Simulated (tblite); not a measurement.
Frequency calculation of C3H9Si (charge +1)

- system: C3H9Si, charge +1, SMILES C[Si+](C)C
- method: GFN2-xTB harmonic vibrations, gas phase (tblite 0.8.0)

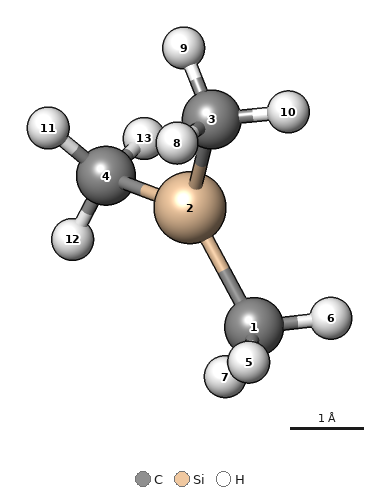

The structure (ball-and-stick view, seen at a tilt; atoms are numbered from 1 in the order of the input). Bond lengths as drawn: C–H 1.09 Å and C–Si 1.88 Å.

### Summary

```json
{"quantity": "outcome", "value": "converged"}
{"quantity": "total energy", "value": "−334.7705 eV"}
{"quantity": "zero-point energy", "value": "67.7090 kcal/mol"}
{"quantity": "hardware", "value": "1 CPU thread, shared host"}
{"quantity": "peak memory", "value": "0.19 GiB"}
```

### Input
```
{"job": {"kind": "ir", "xc": "GFN2-xTB", "basis": "xTB"}, "charge": 1, "multiplicity": 1}
C     -0.532955     1.798473     0.154645
Si    -0.006803    -0.003992     0.074526
C      1.815633    -0.440791     0.213518
C     -1.288509    -1.363323    -0.121525
H      0.072321     2.422168    -0.503825
H     -0.416258     2.198733     1.161916
H     -1.576988     1.934404    -0.129135
H      2.355671    -0.171555    -0.694221
H      1.969766    -1.507698     0.377406
H      2.295327     0.092073     1.034775
H     -0.888751    -2.223348    -0.659247
H     -2.171911    -1.017636    -0.658536
H     -1.626370    -1.724140     0.849885
```

The first line tells a small driver script what to run in tblite; the rest is the geometry in Å.

Run as:
```bash
OMP_NUM_THREADS=1 python <driver script> task.json out
```

### The program's output
```
mode    cm-1     km/mol
  1     -48.0      0.00
  2     -27.8      0.01
  3      18.5      0.00
  4     156.5      9.44
  5     161.2     10.06
  6     206.9      3.26
  7     647.4      0.19
  8     757.4      0.01
  9     762.2      0.02
 10     782.0      0.06
 11     795.9      0.36
 12     803.8      0.17
 13     855.0    173.37
 14     888.7    248.07
 15     890.0    253.92
 16    1350.5     94.64
 17    1351.5     88.37
 18    1360.7      1.29
 19    1398.6      0.97
 20    1401.0      2.96
 21    1402.8     19.09
 22    1405.2      4.59
 23    1407.0     21.58
 24    1409.5     13.52
 25    3001.1     14.84
 26    3003.1     15.18
 27    3004.6      1.85
 28    3005.4      0.38
 29    3007.0      0.99
 30    3009.3      4.84
 31    3013.9      1.93
 32    3014.1     19.04
 33    3016.8     19.52
ZPE 283.296  H(298)-E 306.957  G(298)-E 199.433 kJ/mol  S 360.64 J/(mol K)
```

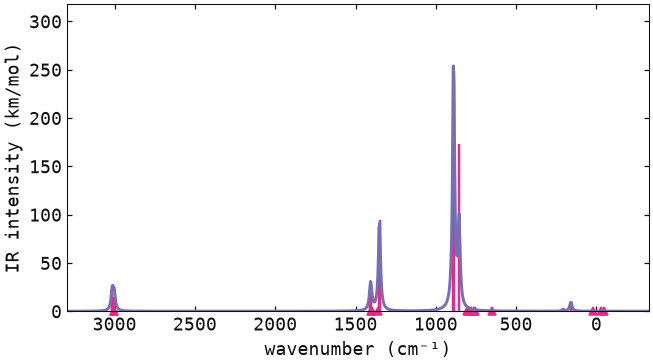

Harmonic infrared spectrum, unscaled: sticks (degenerate modes added up, dark ones marked on the axis) with a Lorentzian envelope of 16 cm⁻¹ full width, scaled to the tallest stick; imaginary modes are drawn at negative wavenumbers. 33 modes from 48i to 3017 cm⁻¹, 2 imaginary beyond 8i (48i, 28i cm⁻¹): not a minimum. The strongest line is at 890 cm⁻¹ (254 km/mol).

Cost: the GFN2-xTB harmonic vibrations run behind this (13 atoms in its input) took 0.23 s of wall time on one thread of Arm Neoverse V2. The machine was shared with other jobs, which can slow a run.
